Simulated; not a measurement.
A series of calculations on CH₅B and related structures

### Relaxation

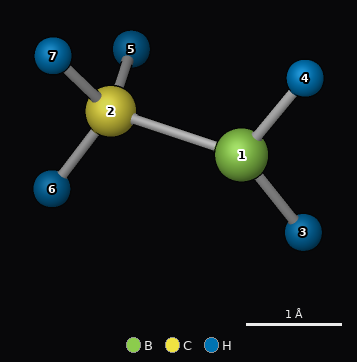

Starting structure of CH5B. A ball-and-stick model, seen from a free direction.



Computed with an electronic-structure code, RKS PBE0-D4/def2-TZVP.

Input
```yaml
crystal:
  periodic: [false, false, false]
  atoms:
    - {symbol: B, position_ang: [-1.037114, -0.259486, 0.013593]}
    - {symbol: C, position_ang: [-0.112677, -1.486734, -0.354071]}
    - {symbol: H, position_ang: [-0.987054, 0.712219, -0.723719]}
    - {symbol: H, position_ang: [-2.128557, -0.472661, 0.463404]}
    - {symbol: H, position_ang: [-0.540262, -1.981866, -1.234706]}
    - {symbol: H, position_ang: [0.916350, -1.220355, -0.621619]}
    - {symbol: H, position_ang: [-0.070626, -2.239269, 0.438104]}
basis:
  gaussian: {orbitals: def2-TZVP}
hamiltonian: {xc: pbe0, dispersion: d4}
relax: {f_tol: 0.005, max_steps: 200}
```

Run as
```bash
dft run in.yaml --threads 4 --pin off --events-out ev --progress --plain --max-ram 9574MiB
```

### Predict the outcome.

The largest move after the best rigid fit is that of B1, 0.17 Å. By element the largest moves are B 0.17 Å, H 0.08 Å, C 0.01 Å. Near-neighbour distances that change, for instance: B1–C2 1.580 → 1.548 Å, B1–H3 1.221 → 1.199 Å, C2–H5 1.097 → 1.105 Å, C2–H6 1.096 → 1.091 Å. Among the angles between lasting bonds that change: B1–C2–H5 108.0° → 103.3°, H3–B1–H4 113.9° → 118.1°, C2–B1–H3 117.0° → 120.9°. Over 5 geometry steps the energy falls by 0.307 eV. The largest force component goes from 2.6 to 0.0028 eV/Å.

History of the run:

```json
{"step": "0", "E − E(0), eV": "0.0000", "largest force component, eV/Å": "2.6364"}
{"step": "1", "E − E(0), eV": "-0.2643", "largest force component, eV/Å": "0.7109"}
{"step": "2", "E − E(0), eV": "-0.3028", "largest force component, eV/Å": "0.2649"}
{"step": "3", "E − E(0), eV": "-0.3067", "largest force component, eV/Å": "0.0825"}
{"step": "4", "E − E(0), eV": "-0.3070", "largest force component, eV/Å": "0.0107"}
{"step": "5", "E − E(0), eV": "-0.3070", "largest force component, eV/Å": "0.0028"}
```

The structure at the end:

```xyz
7

B    -1.1048   -0.3166   -0.1301
C    -0.1119   -1.4845   -0.3463
H    -0.9446    0.7376   -0.6778
H    -2.0909   -0.4623    0.5358
H    -0.5175   -2.0016   -1.2349
H     0.9038   -1.1882   -0.6141
H    -0.0941   -2.2325    0.4484
```

After the run, drawn alike:

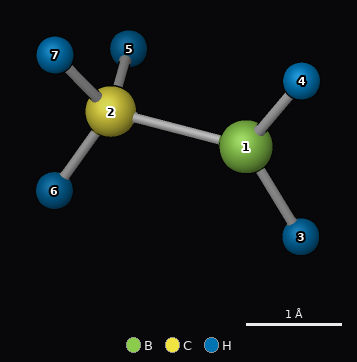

### Relaxation

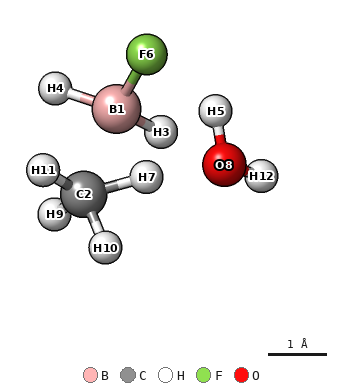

CH8BFO (started from a transition state, displaced along its imaginary mode), before the relaxation. A ball-and-stick model, seen at a tilt.

Computed with RKS PBE0-D4/def2-TZVP.

Input file:
```yaml
crystal:
  periodic: [false, false, false]
  atoms:
    - {symbol: B, position_ang: [-1.091420, 0.020692, 0.199094]}
    - {symbol: C, position_ang: [0.317764, -1.070440, -0.330186]}
    - {symbol: H, position_ang: [-1.288274, 0.789945, -0.716484]}
    - {symbol: H, position_ang: [-1.930205, -0.838984, 0.343856]}
    - {symbol: H, position_ang: [0.620737, 1.415462, 0.912342]}
    - {symbol: F, position_ang: [-0.800221, 0.639619, 1.420338]}
    - {symbol: H, position_ang: [0.527564, 0.041400, -0.165949]}
    - {symbol: O, position_ang: [1.244967, 1.306297, 0.198036]}
    - {symbol: H, position_ang: [-0.332774, -1.508027, -1.099606]}
    - {symbol: H, position_ang: [1.300985, -1.027534, -0.826551]}
    - {symbol: H, position_ang: [0.422263, -1.747697, 0.516712]}
    - {symbol: H, position_ang: [1.008613, 1.979266, -0.451401]}
basis:
  gaussian: {orbitals: def2-TZVP}
hamiltonian: {xc: pbe0, dispersion: d4}
relax: {f_tol: 0.005, max_steps: 200}
```

Run as
```bash
dft run in.yaml --threads 4 --pin off --events-out ev --progress --plain --max-ram 9574MiB
```

Q: Predict the outcome.

A: The energy falls by 27.4 kcal/mol in 21 accepted moves (24 points after the start). Largest force component: 1.9 eV/Å at the start, 0.0028 eV/Å at the end. The line search rejected the trial steps at points 6, 14, 20 of the run, counted from 0. H10 moves most after the best rigid fit: 1.12 Å. By element the largest moves are H 1.12 Å, B 0.74 Å, O 0.66 Å, C 0.63 Å, F 0.36 Å. Some distances before and after: B1–H7 1.660 → 3.082 Å, B1–C2 1.859 → 3.180 Å, H7–O8 1.499 → 2.548 Å, B1–F6 1.400 → 1.325 Å. Among the angles between lasting bonds that change: H7–C2–H10 82.1° → 109.3°, H7–C2–H9 126.6° → 110.2°, H3–B1–H4 115.4° → 124.8°. The run took 42 s on 4 threads of Arm Neoverse V2, on a shared host.

Final geometry:

```xyz
12

B    -1.7700    0.2152    0.4157
C     0.7261   -1.4851   -0.5808
H    -1.7637    0.7920   -0.6313
H    -2.3398   -0.8142    0.6246
H     0.7214    1.7981    0.9315
F    -1.1342    0.7794    1.4318
H     1.0963   -0.4632   -0.4921
O     1.4342    1.9343    0.3012
H    -0.1465   -1.5142   -1.2357
H     1.5055   -2.1147   -1.0099
H     0.4613   -1.8738    0.4033
H     1.2094    2.7462   -0.1582
```

After the run, drawn alike:

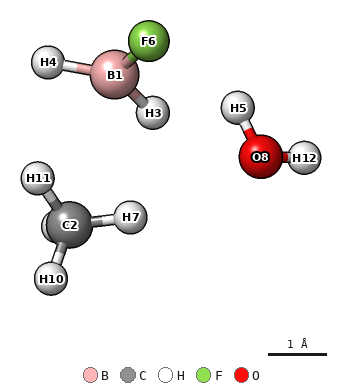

### Reaction

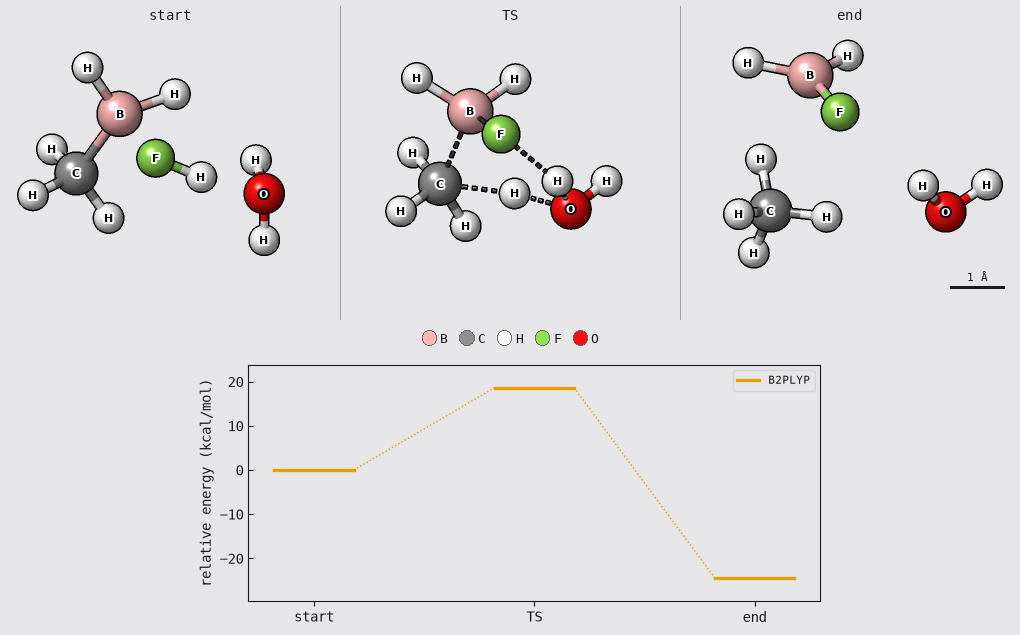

A reaction step of CH8BFO, with its energy diagram. Style: ball-and-stick. Shown at a tilt. Dashed sticks mark bonds that form or break.

Stationary points at PBE0-D4/def2-TZVP, single-point energies with B2PLYP (def2-TZVPP where no basis is named). The energies are electronic, without zero-point or thermal terms, and both ends are the minima reached downhill from the saddle, with any fragments still in contact.

### Describe the step and its energetics.

Counted by bonded pieces, the start holds CH₅B + HF + H₂O and the end holds BH₂F + CH₄ + H₂O. From the start over the saddle to the end, bonds form: B–F (1.76 → 1.48 → 1.32 Å), C–H (3.81 → 1.45 → 1.09 Å), H–O (1.44 → 1.02 → 0.96 Å). Bonds break: B–C (1.58 → 1.74 → 3.18 Å), F–H (0.99 → 1.49 → 2.18 Å), H–O (0.96 → 1.20 → 2.55 Å). The saddle has one imaginary mode, 962i cm⁻¹. With B2PLYP the barrier is 18.7 kcal/mol from the start and 43.2 kcal/mol from the end, and the end lies 24.5 kcal/mol below the start.

### Path

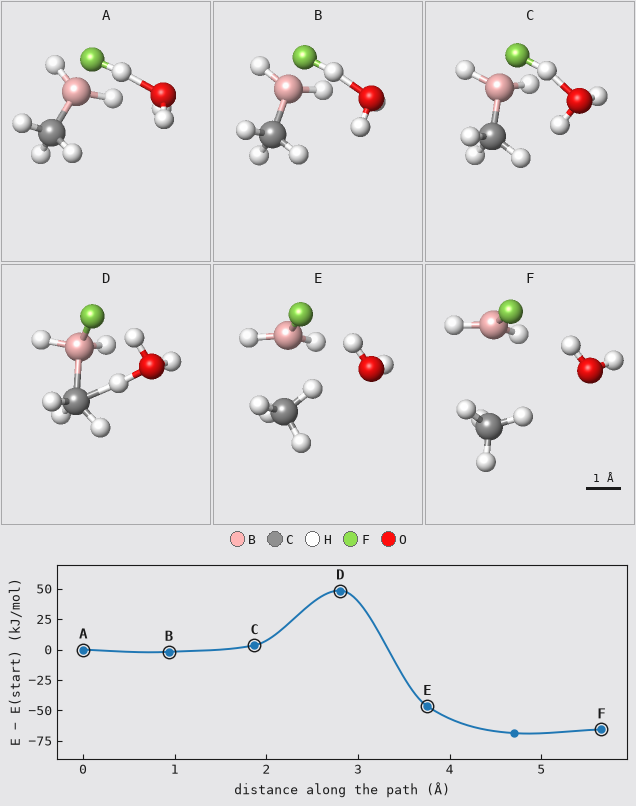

A nudged-elastic-band calculation for CH8BFO. Images are numbered from 0 (start) to 6 (end). Frames A to F are images 0, 1, 2, 3, 4, 6. Style: ball-and-stick. Shown at a tilt.

Method: RKS PBE0-D4/def2-SVP. Run with 5 movable images; climbing image.

> Read off the barrier and say what moves.

The energy climbs by 48.5 kJ/mol to image 3 and then falls by 114.2 kJ/mol, so the end point sits at −65.7 kJ/mol. Image 5 lies below both ends, at −68.7 kJ/mol, so an end isn't at the bottom of its valley. Breaking: B–C (1.58 → 3.18 Å), F–H (0.99 → 2.18 Å), H–O (0.96 → 2.55 Å). Forming: B–F (1.76 → 1.32 Å), C–H (3.81 → 1.09 Å). The band converged in 17 iterations. The largest component of the band force went from 5.3 to 0.037 eV/Å. The climbing image converged on the top of the path. The largest force component is 0.30 eV/Å at the start and 0.32 eV/Å at the end; unless such forces sit on atoms held in place, that end is no minimum, and the barrier measured from it can be far off.
